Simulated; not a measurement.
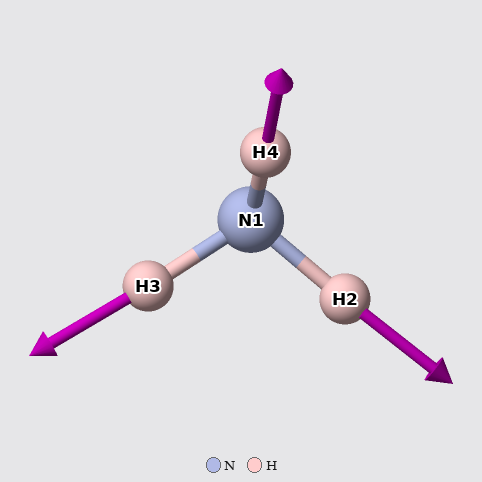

The arrows show one normal mode. Harmonic vibrations computed with RKS PBE0-D4/def2-TZVP at a stationary point of the same level.

### Describe the motion.

Mostly in-phase stretching of 3 N–H bonds.

### Estimate its harmonic wavenumber.

3502 cm⁻¹; it is mode 4 of 6 counted from the lowest.

Run time: the PBE0-D4/def2-TZVP vibrational analysis behind this (4 atoms in its input) took 1.9 s of wall time on 4 threads of Arm Neoverse V2. The host was shared, so the time is rough. The program was a development build.
